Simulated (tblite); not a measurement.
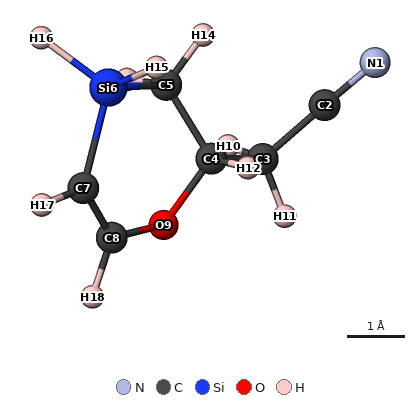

**Figure 1.** The input geometry (ball-and-stick view, seen at a tilt; atoms are numbered from 1 in the order of the input). Bond lengths as drawn: C–C 1.34 to 1.54 Å, C–H 1.08 to 1.11 Å, C–N 1.17 Å, C–O 1.37 to 1.45 Å, C–Si 1.83 to 1.89 Å and H–Si 1.48 to 1.49 Å.

## Geometry relaxation of C6H9NOSi

The run: geometry relaxation of C6H9NOSi. Method and program: GFN2-xTB geometry optimisation, gas phase (tblite 0.8.0).

It belongs to a series of runs on one base structure; here: C-C bond made double.

The input:
```
{"job": {"kind": "relax", "xc": "GFN2-xTB", "basis": "xTB"}, "charge": 0, "multiplicity": 1}
N      3.654100     0.861400     1.251800
C      2.950700     0.279200     0.520100
C      2.080100    -0.464900    -0.374300
C      0.602800    -0.365700     0.054000
C      0.034900     1.044200    -0.137000
Si    -1.749200     1.094200     0.480800
C     -2.299000    -0.579500    -0.014200
C     -1.451900    -1.481900    -0.525400
O     -0.101100    -1.368200    -0.716000
H      2.174900    -0.092100    -1.399900
H      2.376500    -1.515600    -0.411000
H      0.532800    -0.675100     1.121200
H      0.024400     1.296300    -1.201900
H      0.629400     1.800800     0.381200
H     -1.777900     1.241400     1.961600
H     -2.532300     2.164200    -0.169100
H     -3.358700    -0.783500     0.079300
H     -1.799400    -2.448900    -0.912900
```

The first line tells a small driver script what to run in tblite; the rest is the geometry in Å.

Machine: 1 CPU thread, shared host.

Run as:
```bash
OMP_NUM_THREADS=1 python <driver script> task.json out
```

What the program printed:
```
step      E/eV     max force
  0    -709.76101    3.304
  1    -709.58061   10.215
  2    -709.85160    0.745
  3    -709.86727    0.441
  4    -709.90840    0.499
  5    -709.91680    0.336
  6    -709.92503    0.171
  7    -709.92864    0.222
  8    -709.93167    0.136
  9    -709.93340    0.097
 10    -709.93501    0.091
 11    -709.93618    0.114
 12    -709.93703    0.080
 13    -709.93758    0.050
 14    -709.93799    0.067
 15    -709.93834    0.069
 16    -709.93863    0.042
 17    -709.93886    0.040
 18    -709.93901    0.032
 19    -709.93911    0.025
 20    -709.93918    0.019
 21    -709.93924    0.020
 22    -709.93929    0.019
 23    -709.93934    0.018
 24    -709.93939    0.019
 25    -709.93944    0.020
 26    -709.93950    0.019
 27    -709.93955    0.024
 28    -709.93959    0.024
 29    -709.93964    0.017
 30    -709.93968    0.019
 31    -709.93972    0.015
 32    -709.93976    0.018
 33    -709.93979    0.018
 34    -709.93984    0.016
 35    -709.93988    0.019
 36    -709.93994    0.018
 37    -709.93999    0.019
 38    -709.94005    0.017
 39    -709.94010    0.019
 40    -709.94015    0.019
 41    -709.94020    0.017
 42    -709.94025    0.018
 43    -709.94031    0.021
 44    -709.94036    0.023
 45    -709.94041    0.018
 46    -709.94045    0.021
 47    -709.94050    0.022
 48    -709.94057    0.027
 49    -709.94063    0.024
 50    -709.94066    0.011
 51    -709.94068    0.010
```

Trajectory as extended XYZ (Å, eV, eV/Å), 12 of the 52 frames kept, from step=0 to step=51:
```
18
Properties=species:S:1:pos:R:3:forces:R:3 step=0 energy=-709.76101
N     3.6541    0.8614    1.2518   -2.0110  -1.6100  -2.0690
C     2.9507    0.2792    0.5201    1.5700   1.1930   1.5960
C     2.0801   -0.4649   -0.3743    0.0690   0.2320  -0.0150
C     0.6028   -0.3657    0.0540   -0.2280  -0.1350   0.0380
C     0.0349    1.0442   -0.1370    0.0690   0.0560  -0.1060
Si   -1.7492    1.0942    0.4808   -0.0860   0.8800   0.7790
C    -2.2990   -0.5795   -0.0142   -0.1030  -0.7550  -0.2200
C    -1.4519   -1.4819   -0.5254   -0.0210  -0.0740  -0.2810
O    -0.1011   -1.3682   -0.7160   -0.4490   0.4350   0.5800
H     2.1749   -0.0921   -1.3999    0.0690   0.1840   0.0870
H     2.3765   -1.5156   -0.4110    0.0700  -0.0400   0.2310
H     0.5328   -0.6751    1.1212   -0.0810   0.2360  -0.2850
H     0.0244    1.2963   -1.2019    0.2590  -0.0810   0.0750
H     0.6294    1.8008    0.3812    0.1970  -0.3240  -0.1260
H    -1.7779    1.2414    1.9616    0.0150   0.0500  -0.3040
H    -2.5323    2.1642   -0.1691    0.1640  -0.1450   0.0740
H    -3.3587   -0.7835    0.0793    0.2510  -0.4230  -0.1890
H    -1.7994   -2.4489   -0.9129    0.2470   0.3210   0.1340
18
Properties=species:S:1:pos:R:3:forces:R:3 step=5 energy=-709.91680
N     3.6144    0.8347    1.2130    0.2010   0.1700   0.2090
C     2.9322    0.2590    0.5031   -0.2200  -0.0620  -0.1160
C     2.0637   -0.4641   -0.3825   -0.1010   0.0070  -0.0370
C     0.5860   -0.3531    0.0547   -0.0130  -0.0630   0.0170
C     0.0285    1.0495   -0.1380    0.0840   0.0670  -0.0510
Si   -1.7555    1.1143    0.5161    0.0340  -0.0210  -0.0980
C    -2.3039   -0.5827   -0.0071    0.0130  -0.2470  -0.0820
C    -1.4561   -1.4676   -0.5387   -0.0500   0.1730   0.1720
O    -0.1182   -1.3473   -0.6806    0.0810  -0.1480  -0.1660
H     2.1849   -0.0656   -1.3913   -0.0420   0.0010  -0.0890
H     2.3814   -1.5090   -0.3810   -0.1000  -0.0900  -0.0250
H     0.5209   -0.6441    1.1129   -0.0280   0.1200   0.1680
H     0.0564    1.2878   -1.2017    0.0100   0.0260  -0.0330
H     0.6685    1.7657    0.3702    0.1280  -0.0090   0.0330
H    -1.7764    1.2564    1.9652    0.0180   0.0950   0.2010
H    -2.5191    2.1598   -0.1642    0.0120   0.0540   0.0040
H    -3.3444   -0.8502    0.0515   -0.0570  -0.1450  -0.0590
H    -1.7719   -2.4372   -0.9133    0.0300   0.0700  -0.0510
18
Properties=species:S:1:pos:R:3:forces:R:3 step=9 energy=-709.93340
N     3.6106    0.8347    1.2114   -0.0320   0.0170   0.0100
C     2.9186    0.2630    0.5036    0.0320   0.0060   0.0010
C     2.0549   -0.4649   -0.3863    0.0070   0.0010   0.0270
C     0.5815   -0.3560    0.0561    0.0400   0.0720   0.0120
C     0.0361    1.0536   -0.1418   -0.0240  -0.0020   0.0110
Si   -1.7537    1.1117    0.5198    0.0050  -0.0230   0.0210
C    -2.3100   -0.5931   -0.0048    0.0300   0.0120   0.0280
C    -1.4507   -1.4648   -0.5326   -0.0150  -0.0260  -0.0240
O    -0.1139   -1.3518   -0.6840    0.0040   0.0370   0.0800
H     2.1775   -0.0638   -1.3981   -0.0650  -0.0640   0.0320
H     2.3647   -1.5146   -0.3804   -0.0560   0.0110  -0.0420
H     0.5134   -0.6206    1.1269   -0.0160   0.0180  -0.0510
H     0.0657    1.2916   -1.2071    0.0020   0.0260   0.0310
H     0.6941    1.7555    0.3709   -0.0090  -0.0340  -0.0250
H    -1.7726    1.2729    1.9817    0.0280   0.0340  -0.0710
H    -2.5135    2.1656   -0.1616    0.0430  -0.0210   0.0370
H    -3.3479   -0.8861    0.0368    0.0480  -0.0150  -0.0140
H    -1.7636   -2.4265   -0.9220   -0.0240  -0.0490  -0.0630
18
Properties=species:S:1:pos:R:3:forces:R:3 step=14 energy=-709.93799
N     3.6034    0.8411    1.2153   -0.0480  -0.0220  -0.0410
C     2.9209    0.2635    0.5025    0.0100   0.0020   0.0120
C     2.0516   -0.4648   -0.3826    0.0040  -0.0130  -0.0090
C     0.5807   -0.3487    0.0596   -0.0080  -0.0340   0.0080
C     0.0354    1.0569   -0.1420    0.0140  -0.0100  -0.0040
Si   -1.7508    1.1054    0.5215   -0.0030   0.0020   0.0230
C    -2.3056   -0.6001   -0.0002    0.0200  -0.0140  -0.0060
C    -1.4480   -1.4695   -0.5352    0.0160  -0.0050  -0.0080
O    -0.1112   -1.3526   -0.6739    0.0200  -0.0160  -0.0080
H     2.1612   -0.0746   -1.3979   -0.0060   0.0140  -0.0100
H     2.3473   -1.5177   -0.3871   -0.0040  -0.0070   0.0270
H     0.5085   -0.6083    1.1285   -0.0040   0.0050   0.0340
H     0.0673    1.2997   -1.2047   -0.0090   0.0130  -0.0200
H     0.7004    1.7507    0.3691   -0.0210   0.0390   0.0210
H    -1.7634    1.2871    1.9771    0.0240   0.0080   0.0020
H    -2.5030    2.1641   -0.1537   -0.0100   0.0080  -0.0120
H    -3.3408   -0.8986    0.0302   -0.0200   0.0180   0.0110
H    -1.7627   -2.4273   -0.9382    0.0220   0.0120  -0.0210
18
Properties=species:S:1:pos:R:3:forces:R:3 step=19 energy=-709.93911
N     3.5953    0.8429    1.2126    0.0150   0.0150   0.0130
C     2.9188    0.2601    0.4993   -0.0140   0.0060  -0.0060
C     2.0498   -0.4683   -0.3834   -0.0060  -0.0040   0.0030
C     0.5808   -0.3496    0.0627   -0.0080   0.0090  -0.0040
C     0.0360    1.0570   -0.1423   -0.0110   0.0050   0.0030
Si   -1.7496    1.1037    0.5234    0.0010   0.0000  -0.0090
C    -2.3013   -0.6037    0.0010   -0.0050   0.0060   0.0000
C    -1.4443   -1.4715   -0.5382   -0.0030   0.0070   0.0040
O    -0.1070   -1.3557   -0.6708   -0.0110   0.0050   0.0020
H     2.1548   -0.0762   -1.3989    0.0040  -0.0160  -0.0020
H     2.3425   -1.5215   -0.3833    0.0060  -0.0130  -0.0020
H     0.5067   -0.6044    1.1339    0.0070   0.0010  -0.0090
H     0.0659    1.3035   -1.2051    0.0060  -0.0150   0.0100
H     0.6945    1.7560    0.3718   -0.0080  -0.0060  -0.0020
H    -1.7540    1.2932    1.9775    0.0120   0.0000   0.0120
H    -2.5016    2.1634   -0.1532   -0.0050  -0.0130  -0.0010
H    -3.3390   -0.8964    0.0309    0.0100   0.0010  -0.0030
H    -1.7572   -2.4263   -0.9496    0.0080   0.0110  -0.0080
18
Properties=species:S:1:pos:R:3:forces:R:3 step=23 energy=-709.93934
N     3.5943    0.8446    1.2119   -0.0120   0.0010  -0.0100
C     2.9168    0.2618    0.4991    0.0150  -0.0010   0.0030
C     2.0492   -0.4700   -0.3830    0.0050   0.0060   0.0030
C     0.5804   -0.3489    0.0628    0.0060  -0.0060   0.0040
C     0.0348    1.0570   -0.1419    0.0060  -0.0030  -0.0020
Si   -1.7497    1.1038    0.5243   -0.0030  -0.0010   0.0120
C    -2.3011   -0.6030    0.0014   -0.0030  -0.0010   0.0040
C    -1.4442   -1.4704   -0.5383   -0.0020   0.0060  -0.0080
O    -0.1074   -1.3548   -0.6701    0.0050   0.0010  -0.0050
H     2.1546   -0.0801   -1.3994    0.0050  -0.0120   0.0000
H     2.3425   -1.5239   -0.3821   -0.0030   0.0150   0.0090
H     0.5076   -0.6034    1.1336    0.0000  -0.0050   0.0080
H     0.0668    1.3013   -1.2044   -0.0020   0.0010  -0.0100
H     0.6916    1.7566    0.3725    0.0080   0.0030   0.0030
H    -1.7490    1.2942    1.9793    0.0060  -0.0020  -0.0060
H    -2.5033    2.1608   -0.1538   -0.0080  -0.0040   0.0010
H    -3.3381   -0.8957    0.0304   -0.0130  -0.0030  -0.0030
H    -1.7547   -2.4238   -0.9541   -0.0110   0.0040  -0.0020
18
Properties=species:S:1:pos:R:3:forces:R:3 step=28 energy=-709.93959
N     3.5918    0.8499    1.2103    0.0080   0.0080   0.0020
C     2.9176    0.2632    0.4978   -0.0030   0.0100  -0.0040
C     2.0498   -0.4705   -0.3818    0.0010  -0.0080  -0.0010
C     0.5812   -0.3487    0.0643   -0.0090  -0.0010  -0.0050
C     0.0350    1.0567   -0.1417   -0.0010   0.0030   0.0030
Si   -1.7495    1.1031    0.5267    0.0050  -0.0030  -0.0070
C    -2.3024   -0.6031    0.0030    0.0020  -0.0010  -0.0050
C    -1.4448   -1.4672   -0.5412   -0.0020  -0.0050   0.0030
O    -0.1074   -1.3529   -0.6706   -0.0070  -0.0030   0.0000
H     2.1561   -0.0885   -1.4007   -0.0010   0.0090  -0.0010
H     2.3422   -1.5237   -0.3764    0.0060  -0.0180   0.0140
H     0.5085   -0.6042    1.1352   -0.0030  -0.0010  -0.0050
H     0.0671    1.2989   -1.2051   -0.0030   0.0040   0.0080
H     0.6909    1.7572    0.3731    0.0070   0.0010  -0.0090
H    -1.7405    1.2951    1.9810   -0.0020   0.0000   0.0010
H    -2.5083    2.1556   -0.1532    0.0000  -0.0020   0.0090
H    -3.3401   -0.8957    0.0286    0.0070   0.0030  -0.0010
H    -1.7560   -2.4187   -0.9608   -0.0050   0.0030  -0.0040
18
Properties=species:S:1:pos:R:3:forces:R:3 step=32 energy=-709.93976
N     3.5911    0.8550    1.2083   -0.0040   0.0010  -0.0140
C     2.9177    0.2664    0.4963   -0.0060   0.0000   0.0050
C     2.0508   -0.4724   -0.3808   -0.0040   0.0020   0.0090
C     0.5811   -0.3491    0.0642    0.0020  -0.0060  -0.0040
C     0.0356    1.0568   -0.1412    0.0030  -0.0020  -0.0030
Si   -1.7484    1.1021    0.5277   -0.0010   0.0040   0.0100
C    -2.3028   -0.6030    0.0032    0.0030   0.0040  -0.0010
C    -1.4458   -1.4663   -0.5428    0.0010  -0.0020  -0.0010
O    -0.1085   -1.3524   -0.6712    0.0050  -0.0070  -0.0060
H     2.1571   -0.0923   -1.4011    0.0000  -0.0140   0.0120
H     2.3434   -1.5264   -0.3685    0.0020   0.0140  -0.0010
H     0.5081   -0.6052    1.1349   -0.0030   0.0010  -0.0040
H     0.0664    1.2988   -1.2043   -0.0020   0.0030  -0.0070
H     0.6927    1.7576    0.3712    0.0050   0.0000   0.0020
H    -1.7357    1.2953    1.9819   -0.0040  -0.0030   0.0000
H    -2.5121    2.1519   -0.1504    0.0030   0.0050   0.0050
H    -3.3405   -0.8952    0.0272   -0.0010   0.0040   0.0020
H    -1.7590   -2.4153   -0.9663    0.0040  -0.0040  -0.0030
18
Properties=species:S:1:pos:R:3:forces:R:3 step=37 energy=-709.93999
N     3.5902    0.8659    1.2005    0.0020   0.0120   0.0040
C     2.9145    0.2714    0.4960    0.0070   0.0070   0.0020
C     2.0500   -0.4750   -0.3761    0.0050  -0.0030  -0.0060
C     0.5799   -0.3510    0.0628   -0.0080   0.0020   0.0050
C     0.0369    1.0565   -0.1422   -0.0080   0.0000  -0.0030
Si   -1.7459    1.1015    0.5314   -0.0010  -0.0020  -0.0030
C    -2.3017   -0.6023    0.0027    0.0040  -0.0030   0.0000
C    -1.4467   -1.4656   -0.5467    0.0010   0.0040  -0.0070
O    -0.1088   -1.3538   -0.6743   -0.0030   0.0090   0.0000
H     2.1587   -0.1035   -1.3983    0.0020   0.0040  -0.0180
H     2.3465   -1.5270   -0.3560   -0.0010  -0.0160   0.0040
H     0.5049   -0.6068    1.1331   -0.0140  -0.0030   0.0080
H     0.0644    1.2997   -1.2054    0.0030  -0.0070  -0.0020
H     0.6969    1.7566    0.3684   -0.0060  -0.0100   0.0000
H    -1.7303    1.2943    1.9853   -0.0020  -0.0060   0.0050
H    -2.5163    2.1489   -0.1429    0.0090   0.0090   0.0040
H    -3.3403   -0.8919    0.0258    0.0060   0.0030   0.0000
H    -1.7617   -2.4117   -0.9759    0.0050   0.0000   0.0060
18
Properties=species:S:1:pos:R:3:forces:R:3 step=42 energy=-709.94025
N     3.5888    0.8804    1.1930   -0.0110   0.0020  -0.0020
C     2.9131    0.2779    0.4950   -0.0010  -0.0040  -0.0150
C     2.0507   -0.4781   -0.3723   -0.0040   0.0010   0.0060
C     0.5782   -0.3527    0.0624    0.0100   0.0020  -0.0030
C     0.0363    1.0551   -0.1441    0.0080  -0.0030   0.0050
Si   -1.7443    1.1010    0.5352    0.0060   0.0020  -0.0070
C    -2.2996   -0.6013    0.0021   -0.0070   0.0010  -0.0030
C    -1.4469   -1.4636   -0.5523    0.0030   0.0000   0.0070
O    -0.1090   -1.3530   -0.6787    0.0050   0.0000  -0.0030
H     2.1606   -0.1148   -1.3984   -0.0030  -0.0070   0.0160
H     2.3486   -1.5303   -0.3425   -0.0060   0.0110   0.0020
H     0.4964   -0.6091    1.1328    0.0050   0.0000  -0.0130
H     0.0631    1.2978   -1.2075    0.0000  -0.0090   0.0080
H     0.6990    1.7527    0.3658   -0.0050   0.0100   0.0010
H    -1.7268    1.2903    1.9898    0.0010  -0.0080   0.0010
H    -2.5160    2.1506   -0.1337    0.0070   0.0100   0.0010
H    -3.3386   -0.8878    0.0246   -0.0060  -0.0090  -0.0010
H    -1.7622   -2.4089   -0.9828   -0.0030   0.0020   0.0000
18
Properties=species:S:1:pos:R:3:forces:R:3 step=46 energy=-709.94045
N     3.5844    0.8950    1.1853    0.0000   0.0050  -0.0040
C     2.9122    0.2844    0.4911   -0.0080   0.0020   0.0160
C     2.0508   -0.4812   -0.3679   -0.0010  -0.0020  -0.0050
C     0.5779   -0.3542    0.0616   -0.0070   0.0020   0.0060
C     0.0373    1.0535   -0.1443   -0.0020   0.0080   0.0010
Si   -1.7420    1.1006    0.5378   -0.0020  -0.0020  -0.0010
C    -2.2992   -0.6001    0.0006    0.0000  -0.0010  -0.0040
C    -1.4467   -1.4615   -0.5560   -0.0040  -0.0010  -0.0030
O    -0.1087   -1.3519   -0.6837   -0.0070   0.0050   0.0060
H     2.1616   -0.1272   -1.3963   -0.0030  -0.0020  -0.0150
H     2.3492   -1.5323   -0.3283    0.0050  -0.0070   0.0020
H     0.4902   -0.6117    1.1305    0.0150  -0.0100   0.0100
H     0.0622    1.2936   -1.2080    0.0010   0.0050  -0.0030
H     0.7000    1.7521    0.3638    0.0020   0.0080   0.0000
H    -1.7223    1.2843    1.9934    0.0020  -0.0080  -0.0040
H    -2.5138    2.1543   -0.1247    0.0090   0.0070  -0.0010
H    -3.3385   -0.8867    0.0231    0.0030  -0.0060  -0.0010
H    -1.7634   -2.4048   -0.9896   -0.0030  -0.0020   0.0010
18
Properties=species:S:1:pos:R:3:forces:R:3 step=51 energy=-709.94068
N     3.5790    0.9105    1.1768   -0.0030   0.0010   0.0020
C     2.9082    0.2905    0.4897   -0.0010   0.0030  -0.0090
C     2.0505   -0.4845   -0.3648    0.0000   0.0000   0.0000
C     0.5771   -0.3550    0.0623    0.0020  -0.0020   0.0000
C     0.0383    1.0537   -0.1439    0.0000  -0.0050   0.0010
Si   -1.7405    1.1001    0.5392    0.0000  -0.0010  -0.0020
C    -2.2996   -0.5988   -0.0024   -0.0040  -0.0010  -0.0010
C    -1.4476   -1.4598   -0.5600   -0.0020   0.0010  -0.0020
O    -0.1097   -1.3497   -0.6870    0.0000  -0.0040   0.0040
H     2.1613   -0.1398   -1.3968    0.0020  -0.0030   0.0030
H     2.3504   -1.5350   -0.3147    0.0020   0.0030  -0.0020
H     0.4889   -0.6168    1.1304    0.0030   0.0070   0.0010
H     0.0619    1.2908   -1.2086    0.0020   0.0070   0.0060
H     0.7010    1.7543    0.3619    0.0000  -0.0060  -0.0030
H    -1.7183    1.2745    1.9956    0.0010  -0.0040   0.0030
H    -2.5066    2.1622   -0.1161    0.0020   0.0000  -0.0020
H    -3.3380   -0.8882    0.0212   -0.0060   0.0060  -0.0020
H    -1.7650   -2.4025   -0.9944    0.0020  -0.0020   0.0010
```

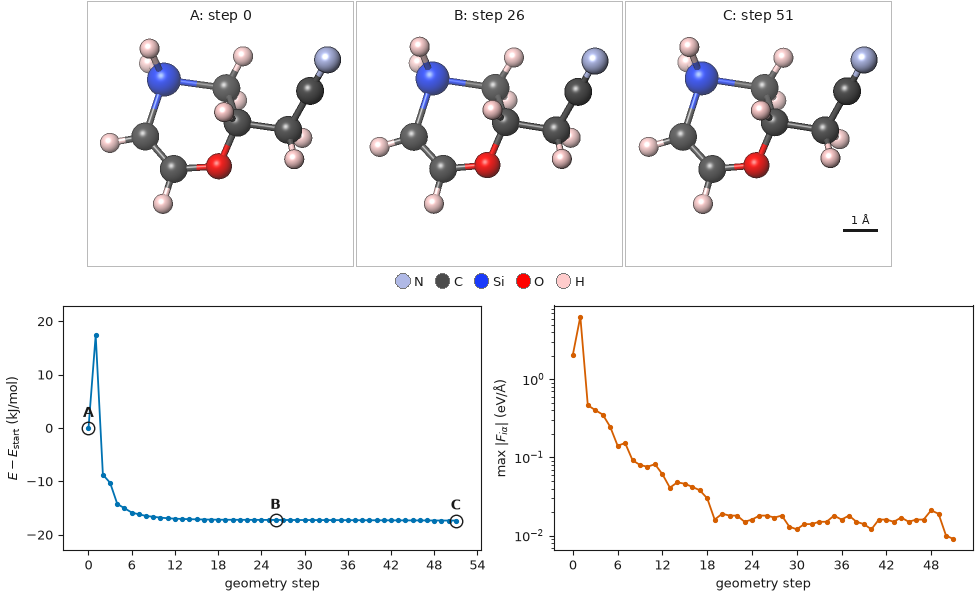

**Figure 2.** Frames of the relaxation (ball-and-stick view, seen at a tilt) above the curves, on which the letters mark them (steps are counted from 0).

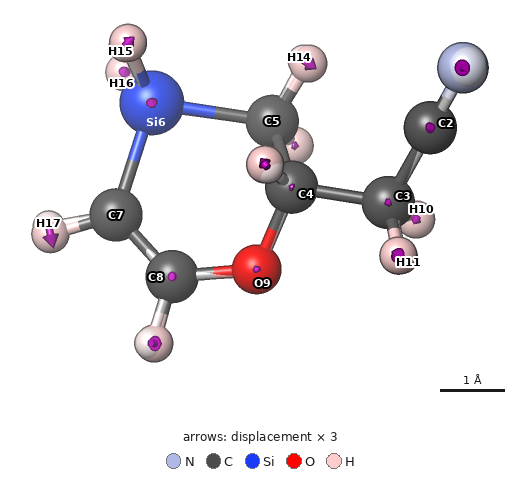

**Figure 3.** Start (faint) and end (solid) with the displacements as pink arrows, magnified 3 times (ball-and-stick view, seen at a tilt). The two geometries are laid on each other by the best rigid fit. The largest moves after the best rigid fit, 0.12 Å, are those of N1 and H17. By element the largest moves are H 0.12 Å, N 0.12 Å, Si 0.06 Å, C 0.05 Å, O 0.04 Å. Among the contacts that change: Si6–C7 1.830 → 1.869 Å, N1–C2 1.170 → 1.143 Å, C4–O9 1.447 → 1.422 Å, Si6–H15 1.488 → 1.467 Å. Among the angles that change: Si6–C7–H17 116.3° → 121.7°, C8–C7–H17 121.7° → 116.8°, Si6–C5–H13 107.6° → 111.4°. Over 51 geometry steps the energy falls by 17.3 kJ/mol. Largest force component: 2.1 eV/Å at the start, 0.009 eV/Å at the end. (Atoms are counted from 1 in the order of the input.)

Summary:

| quantity | value |
| --- | --- |
| outcome | converged |
| total energy | −709.9407 eV |
| peak memory | 0.18 GiB |

Timing: the GFN2-xTB geometry optimisation behind this (18 atoms in its input) took 0.35 s on one thread of Intel Xeon 6975P-C. The machine was shared with other jobs, which can slow a run.
